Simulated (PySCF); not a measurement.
## SnH4O: frequency calculation

The run: frequency calculation of SnH4O. Method and program: RKS PBE0-D4/def2-TZVP, density fitting (PySCF 2.14.0).

The geometry comes from this level: PBE0-D4/def2-TZVP.

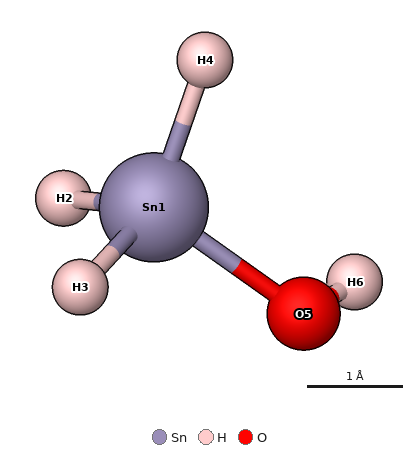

Fig. 1: The structure as given in the input (ball-and-stick view, seen at a tilt; atoms are numbered from 1 in the order of the input). Sticks mark near contacts. Bond lengths as drawn: H–O 0.96 Å, H–Sn 1.70 to 1.71 Å and O–Sn 1.97 Å.

**Input file**
```python
import json, numpy as np
from pyscf import gto, scf, dft, mp, cc
EV, BOHR = 27.211386245988, 0.529177210903
mol = gto.M(atom="""
Sn -0.454007 -0.193073 -1.086085
H -0.249552 -1.154497 -2.484870
H -1.923145 -0.496055 -0.289083
H -0.229367 1.462373 -1.448962
O 0.895280 -0.729755 0.244903
H 1.796089 -0.644079 -0.073602
""", basis="def2-tzvp", ecp={"Sn": "def2-svp"}, charge=0, spin=0, max_memory=8670, verbose=0)
def mean_field(mol, dm=None):
    mf = dft.RKS(mol, xc="pbe0").density_fit()
    mf.conv_tol = 1e-9; mf.grids.level = 4
    mf.kernel(dm0=dm)
    if not mf.converged: mf = mf.newton().run(mf.mo_coeff, mf.mo_occ)
    assert mf.converged
    return mf
def d4(mol):
    from pyscf.dispersion.dftd4 import DFTD4Dispersion
    real = gto.M(atom=[(mol.atom_pure_symbol(i), mol.atom_coord(i)) for i in range(6)], unit='B', charge=mol.charge, spin=None, basis='def2-svp', verbose=0)
    r = DFTD4Dispersion(real, xc="pbe0", atm=True).get_dispersion(grad=True); return r["energy"], r["gradient"]
def energy_and_gradient(mol, dm=None):
    mf = mean_field(mol, dm); e, g = d4(mol)
    return mf, (mf.e_tot + e) * EV, (mf.nuc_grad_method().kernel()[:6] + g) * EV / BOHR
out = {}
from pyscf.hessian import thermo
mf = mean_field(mol); n = mol.natm; h = mf.Hessian().kernel(); x0 = mol.atom_coords()
for i in range(n):
    for a in range(3):
        g = []
        for s in (1, -1):
            x = x0.copy(); x[i, a] += s * 0.005; g.append(d4(mol.set_geom_(x, unit='B', inplace=False))[1])
        h[i, :, a, :] += (g[0] - g[1]) / 0.01
for i in range(n): h[i, i] -= h[i].sum(0)  # translational sum rule: the analytic Hessian lacks the grid's response
w = thermo.harmonic_analysis(mol, h, imaginary_freq=False)['freq_wavenumber']; r = w[w > 0] * 1.239842e-4; T = [298.15, 498.15, 698.15, 898.15]
print("Vibrations: " + " ".join(f"{a:.2f}" for a in w) + f" cm⁻¹, zero-point energy {r.sum() / 2:.6f} eV")
A = [r.sum() / 2 + 8.617333e-5 * t * np.log(1 - np.exp(-r / 8.617333e-5 / t)).sum() for t in T]
out.update(energy=(mf.e_tot + d4(mol)[0]) * EV, converged=True, hessian=(h.transpose(0, 2, 1, 3).reshape(3 * n, -1) * EV / BOHR**2).round(5).tolist(), temperatures=T, free_energy=A)
out['s2'] = mf.spin_square()[0]; out['nelec'] = mol.nelec
print(f"Total energy {out['energy']:.6f} eV, <S^2> {out['s2']:.4f}")
json.dump(out, open("out.json", "w"), default=float)
```

Command:
```bash
OMP_NUM_THREADS=4 python run.py
```

**Log**
```
Vibrations: 118.23 494.11 503.73 615.37 702.20 704.28 719.13 861.86 1936.73 1938.93 1984.17 3901.04 cm⁻¹, zero-point energy 0.897632 eV
Total energy -7942.233737 eV, <S^2> 0.0000
```

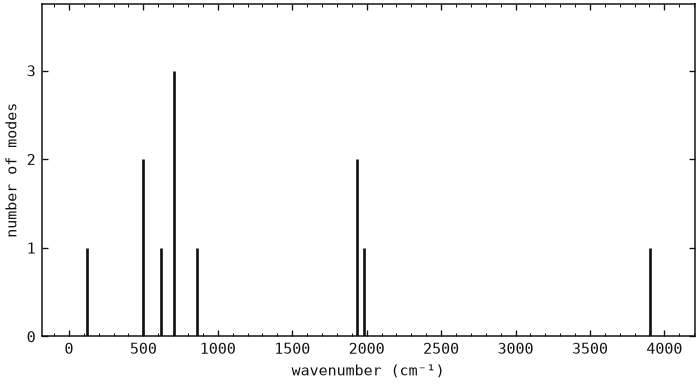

Fig. 2: Harmonic vibrational wavenumbers from the force constants; neighbouring modes closer than 17 cm⁻¹ are counted in one stick. 12 modes from 118 to 3901 cm⁻¹, none imaginary.

**Results in brief**

- outcome: converged
- total energy: −7942.2337 eV
- hardware: 4 threads of Intel Xeon @ 2.50GHz, 180 GiB of memory available, shared host
- wall time: 83 s (CPU time 4.4 min)
- peak memory: 1.4 GiB
